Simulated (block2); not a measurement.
**A workflow on BH5NSi (SMILES B[N][SiH3])**

Aim: a single-point energy (doublet BH5NSi, DMRG-CASCI(12 orbitals)/6-31G*), then the energy (singlet BH5NSi−, DMRG-CASCI(12 orbitals)/6-31G*), then the energy (singlet BH5NSi+, DMRG-CASCI(12 orbitals)/6-31G*) of BH5NSi and its partners. The job is set up through a Python script.

Program for the calculation: block2 0.5.4.

## Step 1: The system as given

The species is BH5NSi (8 atoms), typed as a doublet with charge 0. As SMILES, `B[N][SiH3]`. The coordinates come from a PBE0-D4/def2-TZVP relaxation.

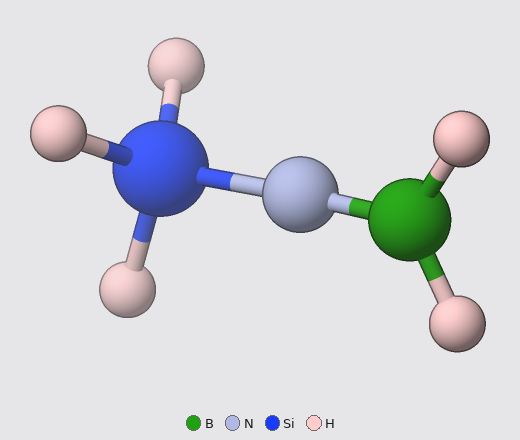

Viewed from a chosen angle; boron green, nitrogen light blue, silicon blue, hydrogen pink.

## Step 2: The energy at DMRG-CASCI(12 orbitals)/6-31G(d) (spherical functions, start occupation bias 0.3) (run 1)

block2_dmrg.py reads:

```python
import numpy as np
from pyscf import gto, mcscf, mp, scf
from pyblock2._pyscf.ao2mo import integrals as itg
from pyblock2.driver.core import DMRGDriver, SymmetryTypes

geom = """
B     -0.96054779     1.24929794    -2.84895111
N     -0.17045330     0.33580433    -0.62549935
Si     0.79160627    -0.94920943     2.17979908
H     -2.01293627    -0.11924172    -4.34164577
H     -0.62946777     3.44289203    -3.38128695
H     -0.48376989     0.31747399     4.33333098
H      3.57271621    -0.72074154     2.46420287
H      0.06689630    -3.66436793     2.11498148
"""
mol = gto.M(
    atom=geom,
    basis="6-31g*",
    unit="bohr",
    spin=1,
    verbose=3,
    max_memory=2000,
)
print("basis functions = %d" % (mol.nao))
mf = scf.ROHF(mol)
mf.conv_tol = 1e-10
mf.max_cycle = 200
mf.kernel()
if not mf.converged:
    mf = mf.newton().run(mf.mo_coeff, mf.mo_occ)
print(f"E(SCF) = {mf.e_tot:.10f}")
# natural orbitals of MP2 give a compact matrix product state
occ_no, mo = mcscf.addons.make_natural_orbitals(mp.MP2(mf.to_uhf(), frozen=7).run())
mf.mo_coeff = mo
ncas, n_elec, spin, ecore, h1e, g2e, orb_sym = itg.get_rhf_integrals(mf, ncore=10, ncas=12, pg_symm=False, g2e_symm=1)
driver = DMRGDriver(scratch="./tmp", symm_type=SymmetryTypes.SU2, stack_mem=1500 << 20, n_threads=1)
# orbital ordering
idx = driver.orbital_reordering(h1e, g2e, method="gaopt")
print("orbital order:", idx.tolist())
h1e = h1e[np.ix_(idx, idx)]
g2e = g2e[np.ix_(idx, idx, idx, idx)]
orb_sym = np.array(orb_sym)[idx]
driver.initialize_system(n_sites=ncas, n_elec=n_elec, spin=spin, orb_sym=orb_sym)
mpo = driver.get_qc_mpo(h1e=h1e, g2e=g2e, ecore=ecore, iprint=0)
occs = np.array([1.7] * 5 + [1.0] * 1 + [0.3] * 6)[idx]
ket = driver.get_random_mps(tag="GS", bond_dim=50, nroots=1, occs=occs)
bond_dims = [50] * 4 + [75] * 2 + [100] * 3
noises = [0.0001] * 4 + [0.0001] * 2 + [1e-05] * 3 + [0]
thrds = [1e-08] * 9
e = driver.dmrg(mpo, ket, n_sweeps=15, tol=1e-07, bond_dims=bond_dims, noises=noises, thrds=thrds, iprint=1)
ms, dws, es = driver.get_dmrg_results()
print("discarded weight = %.3e" % (dws[-1]))
print("final energy = %.10f" % (e))
dm1 = driver.get_1pdm(ket)
print("natural occupations =", np.round(np.linalg.eigvalsh(dm1)[::-1], 5).tolist())
c_act = mf.mo_coeff[:, 10:22][:, idx]
dm_ao = c_act @ dm1 @ c_act.T + 2 * mf.mo_coeff[:, :10] @ mf.mo_coeff[:, :10].T
print("dipole / D =", np.round(scf.hf.dip_moment(mol, dm_ao, verbose=0), 4).tolist())
print("max block entropy = %.4f" % (max(driver.get_bipartite_entanglement(ket))))
csf, coef = driver.get_csf_coefficients(ket, cutoff=0.08, iprint=1)
print("c0^2 = %.4f" % (np.max(np.abs(coef)) ** 2))
# FCI check
ci = mcscf.CASCI(mf, 12, (6, 5))
ci.fix_spin_(ss=0.75)
ci.fcisolver.conv_tol = 1e-10
ci.fcisolver.max_cycle = 200
ci.kernel()
print("E(FCI) = %.10f" % (ci.e_tot))
```

Run with:

```
$ python block2_dmrg.py
```

What it wrote:

```text
basis functions = 56
converged SCF energy = -370.948069994782
E(SCF) = -370.9480699948
E(UMP2) = -371.230362425751  E_corr = -0.282292430969466
E(SCS-UMP2) = -371.234640602549  E_corr = -0.286570607767238
orbital order: [9, 6, 4, 7, 3, 8, 1, 5, 10, 11, 2, 0]

Sweep =    0 | Direction =  forward | Bond dimension =   50 | Noise =  1.00e-04 | Dav threshold =  1.00e-08
Time elapsed =      1.177 | E =    -371.0363481752 | DW = 2.83454e-06

Sweep =    1 | Direction = backward | Bond dimension =   50 | Noise =  1.00e-04 | Dav threshold =  1.00e-08
Time elapsed =      1.917 | E =    -371.0376657217 | DE = -1.32e-03 | DW = 1.64701e-05

[... 27 lines left out ...]
Sweep =   11 | Direction = backward | Bond dimension =  100 | Noise =  0.00e+00 | Dav threshold =  1.00e-08
Time elapsed =     15.194 | E =    -371.0378274314 | DE = -1.21e-07 | DW = 1.56215e-06

Sweep =   12 | Direction =  forward | Bond dimension =  100 | Noise =  0.00e+00 | Dav threshold =  1.00e-08
Time elapsed =     16.818 | E =    -371.0378274317 | DE = -2.53e-10 | DW = 1.56237e-06

discarded weight = 1.562e-06
final energy = -371.0378274317
natural occupations = [1.99616, 1.98875, 1.98635, 1.97629, 1.96375, 1.00039, 0.03075, 0.0172, 0.01411, 0.01173, 0.00778, 0.00674]
dipole / D = [0.2263, -0.3123, 0.6647]
max block entropy = 0.1817
mps center changed (temporarily)
DTRIE T =      0.001
Number of CSF =          3 (cutoff =      0.08)
Sum of weights of included CSF =    0.956293119618660

CSF          0 0020202-0022  =    0.970213164472731
CSF          1 0020202200-2  =    0.091510876413387
CSF          2 0200202-0022  =   -0.081272963527376
c0^2 = 0.9413
CASCI E = -371.037836710435  E(CI) = -24.3621546644816  S^2 = 0.7500000
E(FCI) = -371.0378367104
```

Run time: 40 s. Hardware: 1 thread of Arm Neoverse V1, shared host; peak memory 0.41 GiB.

## Step 3: The singlet anion: the energy at DMRG-CASCI(12 orbitals)/6-31G(d) (spherical functions, start occupation bias 0.2) (run 3)

block2_dmrg.py reads:

```python
import numpy as np
from pyscf import gto, mcscf, mp, scf
from pyblock2._pyscf.ao2mo import integrals as itg
from pyblock2.driver.core import DMRGDriver, SymmetryTypes

geom = """
B     -0.508300     0.661100    -1.507600
N     -0.090200     0.177700    -0.331000
Si     0.418900    -0.502300     1.153500
H     -1.065200    -0.063100    -2.297500
H     -0.333100     1.821900    -1.789300
H     -0.256000     0.168000     2.293100
H      1.890600    -0.381400     1.304000
H      0.035400    -1.939100     1.119200
"""
mol = gto.M(
    atom=geom,
    basis="6-31g*",
    charge=-1,
    verbose=4,
)
print("nao = %d" % (mol.nao))
mf = scf.RHF(mol)
mf.conv_tol = 1e-10
mf.max_cycle = 200
mf.kernel()
if not mf.converged:
    mf = mf.newton().run(mf.mo_coeff, mf.mo_occ)
print("SCF energy = %.10f" % (mf.e_tot))
# natural orbitals of MP2 give a compact matrix product state
occ_no, mo = mcscf.addons.make_natural_orbitals(mp.MP2(mf, frozen=7).run())
mf.mo_coeff = mo
ncas, n_elec, spin, ecore, h1e, g2e, orb_sym = itg.get_rhf_integrals(mf, ncore=10, ncas=12, pg_symm=False, g2e_symm=1)
driver = DMRGDriver(scratch="./tmp", symm_type=SymmetryTypes.SU2, stack_mem=1500 << 20, n_threads=1)
# order the orbitals along the chain
idx = driver.orbital_reordering(h1e, g2e, method="fiedler")
print("orbital order:", idx.tolist())
h1e = h1e[np.ix_(idx, idx)]
g2e = g2e[np.ix_(idx, idx, idx, idx)]
orb_sym = np.array(orb_sym)[idx]
driver.initialize_system(n_sites=ncas, n_elec=n_elec, spin=spin, orb_sym=orb_sym)
mpo = driver.get_qc_mpo(h1e=h1e, g2e=g2e, ecore=ecore, iprint=0)
occs = np.array([1.8] * 6 + [0.2] * 6)[idx]
ket = driver.get_random_mps(tag="GS", bond_dim=75, nroots=1, occs=occs)
bond_dims = [75] * 3 + [100] * 3
noises = [0.0001] * 3 + [1e-05] * 3 + [0]
thrds = [1e-07] * 6
e = driver.dmrg(mpo, ket, n_sweeps=12, tol=1e-07, bond_dims=bond_dims, noises=noises, thrds=thrds, iprint=1)
ms, dws, es = driver.get_dmrg_results()
print("max discarded weight = %.3e" % (dws[-1]))
print(f"total energy = {e:.10f}")
dm1 = driver.get_1pdm(ket)
print("occupation numbers =", np.round(np.linalg.eigvalsh(dm1)[::-1], 5).tolist())
c_act = mf.mo_coeff[:, 10:22][:, idx]
dm_ao = c_act @ dm1 @ c_act.T + 2 * mf.mo_coeff[:, :10] @ mf.mo_coeff[:, :10].T
print("dipole moment (debye) =", np.round(scf.hf.dip_moment(mol, dm_ao, verbose=0), 4).tolist())
print(f"max block entropy = {max(driver.get_bipartite_entanglement(ket)):.4f}")
csf, coef = driver.get_csf_coefficients(ket, cutoff=0.05, iprint=1)
print("leading coefficient squared = %.4f" % (np.max(np.abs(coef)) ** 2))
# exact diagonalisation in the same space
ci = mcscf.CASCI(mf, 12, (6, 6))
ci.fix_spin_(ss=0)
ci.fcisolver.conv_tol = 1e-10
ci.fcisolver.max_cycle = 200
ci.kernel()
print(f"exact diagonalisation = {ci.e_tot:.10f}")
```

Run with:

```
$ python block2_dmrg.py
```

What it wrote:

```text
[INPUT] verbose = 4
[... 68 lines left out ...]
converged SCF energy = -370.955629778109
SCF energy = -370.9556297781
[... 41 lines left out ...]
max discarded weight = 5.808e-06
total energy = -371.0735033011
[... 1 line left out ...]
dipole moment (debye) = [0.8761, -1.1252, 2.7056]
[... 3 lines left out ...]
Sum of weights of included CSF =    0.963876472450238
[... 1 line left out ...]
CSF          0 202000222002  =   -0.969714011238325
CSF          1 202002220002  =    0.093568700460115
CSF          2 20+0-+22-002  =   -0.075793435858090
CSF          3 200020222002  =    0.067572725066600
CSF          4 20+0-02+2-02  =    0.066823566654437
leading coefficient squared = 0.9403

******** <class 'pyscf.mcscf.casci.CASCI'> ********
CAS (6e+6e, 12o), ncore = 10, nvir = 34
natorb = False
canonicalization = True
sorting_mo_energy = False
max_memory 1800 MB (current use 284 MB)
******** <class 'pyscf.fci.addons.SpinPenaltyFCISolver'> ********
max. cycles = 200
conv_tol = 1e-10
davidson only = True
linear dependence = 1e-12
level shift = 0.001
max iter space = 12
max_memory 1800 MB
nroots = 1
pspace_size = 400
spin = None
Density matrix diagonal elements [1.99893648 1.9973809  1.98839386 1.97191608 1.96574584 1.95454605
 0.0371898  0.02759953 0.02217623 0.01549364 0.01141346 0.00920815]
CASCI converged
CASCI E = -371.073525445597  E(CI) = -24.8241940620239  S^2 = 0.0000000
exact diagonalisation = -371.0735254456
```

Run time: 32 s. Hardware: 1 thread of Arm Neoverse V1, shared host; peak memory 0.45 GiB.

## Step 4: The singlet cation: the energy at DMRG-CASCI(12 orbitals)/6-31G(d) (spherical functions, start occupation bias 0.1) (run 4)

block2_dmrg.py reads:

```python
import numpy as np
from pyscf import gto, mcscf, mp, scf
from pyblock2._pyscf.ao2mo import integrals as itg
from pyblock2.driver.core import DMRGDriver, SymmetryTypes

geom = """
B     -0.508300     0.661100    -1.507600
N     -0.090200     0.177700    -0.331000
Si     0.418900    -0.502300     1.153500
H     -1.065200    -0.063100    -2.297500
H     -0.333100     1.821900    -1.789300
H     -0.256000     0.168000     2.293100
H      1.890600    -0.381400     1.304000
H      0.035400    -1.939100     1.119200
"""
mol = gto.M(
    atom=geom,
    basis="6-31g*",
    charge=1,
    spin=0,
    verbose=3,
)
print("nao = %d" % (mol.nao))
mf = scf.RHF(mol)
mf.conv_tol = 1e-10
mf.max_cycle = 200
mf.kernel()
if not mf.converged:
    mf = mf.newton().run(mf.mo_coeff, mf.mo_occ)
print(f"E(HF) = {mf.e_tot:.10f}")
# rotate to MP2 natural orbitals
occ_no, mo = mcscf.addons.make_natural_orbitals(mp.MP2(mf, frozen=7).run())
mf.mo_coeff = mo
ncas, n_elec, spin, ecore, h1e, g2e, orb_sym = itg.get_rhf_integrals(mf, ncore=10, ncas=12, pg_symm=False, g2e_symm=1)
drv = DMRGDriver(scratch="./tmp", symm_type=SymmetryTypes.SU2, stack_mem=1500 << 20, n_threads=1)
# orbital ordering
idx = drv.orbital_reordering(h1e, g2e, method="fiedler")
print("orbital order:", idx.tolist())
h1e = h1e[np.ix_(idx, idx)]
g2e = g2e[np.ix_(idx, idx, idx, idx)]
orb_sym = np.array(orb_sym)[idx]
drv.initialize_system(n_sites=ncas, n_elec=n_elec, spin=spin, orb_sym=orb_sym)
mpo = drv.get_qc_mpo(h1e=h1e, g2e=g2e, ecore=ecore, iprint=0)
occs = np.array([1.9] * 5 + [0.1] * 7)[idx]
mps = drv.get_random_mps(tag="GS", bond_dim=50, nroots=1, occs=occs)
bond_dims = [50] * 3 + [75] * 3 + [100] * 3
noises = [0.0001] * 3 + [0.0001] * 3 + [1e-05] * 3 + [0]
thrds = [1e-09] * 9
e = drv.dmrg(mpo, mps, n_sweeps=15, tol=1e-06, bond_dims=bond_dims, noises=noises, thrds=thrds, iprint=1)
ms, dws, es = drv.get_dmrg_results()
print("DW = %.3e" % (dws[-1]))
print(f"final energy = {e:.10f}")
csf, coef = drv.get_csf_coefficients(mps, cutoff=0.1, iprint=1)
print("leading coefficient squared = %.4f" % (np.max(np.abs(coef)) ** 2))
# FCI check
ci = mcscf.CASCI(mf, 12, (5, 5))
ci.fix_spin_(ss=0)
ci.fcisolver.conv_tol = 1e-10
ci.fcisolver.max_cycle = 200
ci.kernel()
print(f"exact diagonalisation = {ci.e_tot:.10f}")
```

Run with:

```
$ python block2_dmrg.py
```

What it wrote:

```text
nao = 56
converged SCF energy = -370.579639802155
E(HF) = -370.5796398022
E(RMP2) = -370.868647906991  E_corr = -0.289008104835021
E(SCS-RMP2) = -370.874862022296  E_corr = -0.295222220140719
orbital order: [6, 3, 10, 8, 7, 2, 1, 5, 4, 0, 9, 11]

Sweep =    0 | Direction =  forward | Bond dimension =   50 | Noise =  1.00e-04 | Dav threshold =  1.00e-09
Time elapsed =      0.321 | E =    -370.6779172043 | DW = 1.75577e-07

Sweep =    1 | Direction = backward | Bond dimension =   50 | Noise =  1.00e-04 | Dav threshold =  1.00e-09
Time elapsed =      1.003 | E =    -370.6861883888 | DE = -8.27e-03 | DW = 6.94264e-06

Sweep =    2 | Direction =  forward | Bond dimension =   50 | Noise =  1.00e-04 | Dav threshold =  1.00e-09
Time elapsed =      1.640 | E =    -370.6870503719 | DE = -8.62e-04 | DW = 1.65918e-05

Sweep =    3 | Direction = backward | Bond dimension =   75 | Noise =  1.00e-04 | Dav threshold =  1.00e-09
Time elapsed =      2.490 | E =    -370.6871945261 | DE = -1.44e-04 | DW = 4.12178e-06

Sweep =    4 | Direction =  forward | Bond dimension =   75 | Noise =  1.00e-04 | Dav threshold =  1.00e-09
Time elapsed =      3.594 | E =    -370.6872125184 | DE = -1.80e-05 | DW = 6.43916e-06

Sweep =    5 | Direction = backward | Bond dimension =   75 | Noise =  1.00e-04 | Dav threshold =  1.00e-09
Time elapsed =      4.657 | E =    -370.6872131297 | DE = -6.11e-07 | DW = 6.59323e-06

Sweep =    6 | Direction =  forward | Bond dimension =  100 | Noise =  1.00e-05 | Dav threshold =  1.00e-09
Time elapsed =      6.120 | E =    -370.6872402620 | DE = -2.71e-05 | DW = 2.39752e-06

Sweep =    7 | Direction = backward | Bond dimension =  100 | Noise =  1.00e-05 | Dav threshold =  1.00e-09
Time elapsed =      7.834 | E =    -370.6872445087 | DE = -4.25e-06 | DW = 2.46294e-06

Sweep =    8 | Direction =  forward | Bond dimension =  100 | Noise =  1.00e-05 | Dav threshold =  1.00e-09
Time elapsed =      9.574 | E =    -370.6872460253 | DE = -1.52e-06 | DW = 2.69369e-06

Sweep =    9 | Direction = backward | Bond dimension =  100 | Noise =  0.00e+00 | Dav threshold =  1.00e-07
Time elapsed =     10.946 | E =    -370.6872460259 | DE = -6.08e-10 | DW = 2.26620e-06

DW = 2.266e-06
final energy = -370.6872460259
DTRIE T =      0.002
Number of CSF =          3 (cutoff =       0.1)
Sum of weights of included CSF =    0.937612991357738

CSF          0 020002202200  =   -0.949947514531978
CSF          1 0200022+-200  =    0.142780267033698
CSF          2 020002220200  =    0.121764142250670
leading coefficient squared = 0.9024
CASCI E = -370.687259360791  E(CI) = -23.4103277803314  S^2 = 0.0000000
exact diagonalisation = -370.6872593608
```

Run time: 29 s. Hardware: 1 thread of Arm Neoverse V1, shared host; peak memory 0.39 GiB.

## Step 5: Outcome

| quantity | value |
| --- | --- |
| run 1, DMRG-CASCI(12 orbitals)/6-31G*: total energy | -371.03783 Eh |
| run 1, DMRG-CASCI(12 orbitals)/6-31G*: dipole moment (of the density that the program reports) | 0.77 D |
| singlet anion: total energy | -371.07350 Eh |
| singlet cation: total energy | -370.68725 Eh |
